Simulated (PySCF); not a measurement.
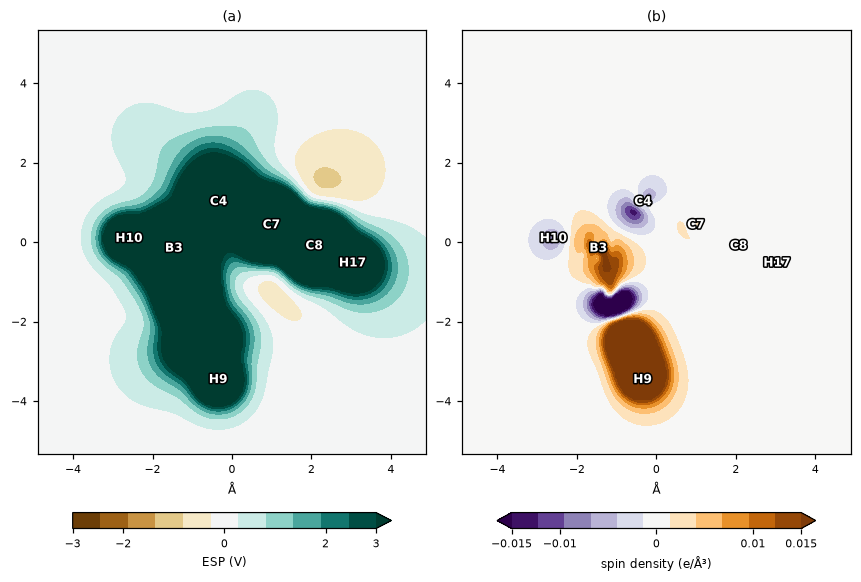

Figure. C₅H₉B₂O (SMILES [BH]OBC(C)(C)C#C) (doublet). (a) molecular electrostatic potential; (b) spin density on the plane of atoms B3, C4 and C7.

Geometry: GFN2-xTB.

Method: UKS B3LYP, pcH-1 on B C H O, non-relativistic, mean-field spin-orbit, GIAO in PySCF.

The calculation's input:

```
{"job": {"kind": "epr", "basis": "pcH-1"}, "charge": 0, "multiplicity": 2}
B      2.922453    -1.252808    -0.353462
O      2.072618    -0.344548    -0.519397
B      1.092068     0.515246    -0.726773
C     -0.369725     0.240226    -0.063079
C     -1.348071    -0.249567    -1.150054
C     -0.938666     1.516188     0.581829
C     -0.270916    -0.790144     0.957286
C     -0.144678    -1.651348     1.779714
H      3.766594    -1.402109     0.431508
H      1.276904     1.441987    -1.429628
H     -1.436168     0.497968    -1.935602
H     -2.335029    -0.425262    -0.723038
H     -0.994774    -1.179063    -1.592298
H     -1.019698     2.306803    -0.160819
H     -0.289681     1.861078     1.383823
H     -1.927216     1.325580     0.997966
H     -0.063010    -2.398196     2.512114
```

Launched as:

```sh
OMP_NUM_THREADS=1 python probes_run.py task.json out
```

### Describe what can be read from this map.

- The section cuts through B, C and H sites.
- The unpaired spin (1 electron) lies mostly on B1 (about 0.7), B3 (about 0.1) and H9 (about 0.1), in electrons by Hirshfeld's partition.
- Outside the dense part of the molecule the potential is most negative (−0.9 V) near C8.

Timing: the PySCF run behind this (17 atoms in its input) took 75 s of wall time on one thread of Arm Neoverse V1, with a peak memory of 0.97 GiB. The host was shared, so the time is rough.
